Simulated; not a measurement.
## 2H-TiBr2 monolayer: dipole of the cell against applied field, fitted and tested on a withheld row

System: 2H-TiBr2 monolayer, 2 Br and 1 Ti in the cell. Cell as run: a = 3.435, b = 3.435, c = 21.378 Å, angles 90.0, 90.0, 120.0°, 3 atoms. From the study “2H-TiBr2 monolayer in a perpendicular field”.

Method: plane-wave DFT, PBE-D4, built-in PAW (set soft_1); response to a field along the normal, atoms held; PAW set soft_1. The program's warnings: vacuum below Fermi and xc potential rough in thin density. Semilocal functionals give gaps that are too small, and excitons are not included. The field series itself is without spin-orbit coupling.

Computed values, one withheld:

| applied field (V/Å) | dipole of the cell (e·Å) |
| --- | --- |
| -0.25 | -0.0734 |
| -0.03 | -0.0088 |
| 0 | 0.0000 |
| 0.03 | 0.0088 |
| 0.15 | ? |
| 0.25 | 0.0734 |

Q: Choose a law, fit it, and give the withheld dipole of the cell (applied field = 0.15 V/Å).

**Law.** In a weak field the induced dipole is proportional to the field, so the points should lie on a straight line whose intercept is the permanent dipole. In symbols, p = c0 + c1 F, with dipole of the cell in e·Å.

**Fit.** Least squares on 5 rows: the means are 0 for F and 0 for the value; the sums about the means are Sxx = 0.1268 and Sxy = 0.037228. So c1 = Sxy/Sxx = 0.293596 and c0 = 0 − c1 × 0 = 0.

```csv
applied field (V/Å),computed,fit,computed − fit
-0.25,-0.0734,-0.07340,0.00000
-0.03,-0.0088,-0.00881,0.00001
0,0.0000,0.00000,0.00000
0.03,0.0088,0.00881,-0.00001
0.25,0.0734,0.07340,0.00000
```

The slope, 0.294 e Å²/V, is the response of the cell; times 14.40 eV Å it is a polarisability volume α of 4.23 Å³. Over the cell's area of 10.22 Å², 4πα/A = 5.2 Å, which in a slab model is d (1 − 1/ε).

**Prediction.** At applied field = 0.15 V/Å the law predicts 0.04404 e·Å. The computed value is 0.0440 e·Å, within one unit of its last digit of the prediction. The row lies between fitted rows, so this is an interpolation. The miss is of the size of the rounding of the printed values.

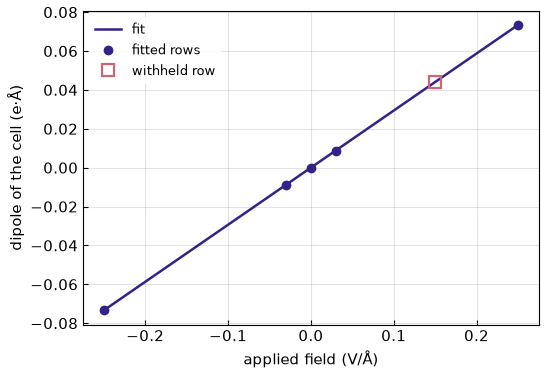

The rows, the fitted law and the withheld row.

Measured cost of this study's runs, whether or not they are used above (PBE-D4, TiBr2, 3 atoms, k-mesh 18×18×1, cutoff 420 eV), all on 4 threads of Arm Neoverse N1, shared host:

| run | runs | wall time |
| --- | --- | --- |
| SCF, bands and DOS | 2 | 17 s each |
| SCF and bands | 4 | 9.8 to 10 s each |

[Logs are printed without paths, hosts, clocks, repeated set-up lines and the standing remarks that a program may print on its own settings, such as how far it seeks lower states.]

[Hosts, paths, dates, database ids (printed as entryN), source tags and the programs' standing remarks are cut or masked in the printed files.]

[Maps of the electrostatic potential energy from the program leave out the sawtooth potential of an applied field or a dipole correction, so their vacuum need not be flat; planar profiles and work functions include it.]
